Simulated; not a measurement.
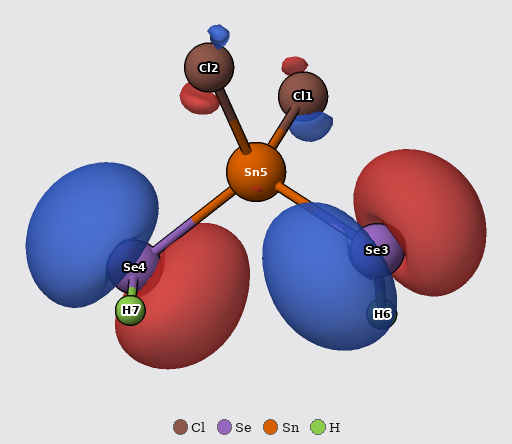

Figure 1: Cl2H2Se2Sn (SMILES [Cl][Sn]([Cl])([SeH])[SeH]). The HOMO at ±0.1 Å⁻³ᐟ² (red and blue are the two phases), seen across its widest extent.

Geometry: PBE0-D4/def2-SVP; core potentials replace the inner electrons of Sn.

Level of theory: isolated molecule in a Gaussian basis; Kohn-Sham density functional theory, functional PBE0.

```xyz
7

Cl   -0.7082   -2.6323   -0.4076
Cl    1.6513   -0.9535    1.9846
Se   -1.6020    0.9569    1.2295
Se    1.2779    0.3404   -1.8296
Sn    0.1493   -0.5510    0.2348
H    -2.2125    1.1393   -0.0990
H     1.5055    1.6322   -1.1584
```

> What is the character of this orbital?

It lies mainly on Se3 (about 45 %), Se4 (about 45 %) and Sn5 (about 5 %). Its energy is −7.77 eV.

Time and hardware: the run behind this (7 atoms in its input) took 14 s on 2 threads of Intel Xeon Platinum 8488C (Sapphire Rapids). The host was shared with other jobs. The program was a development build.
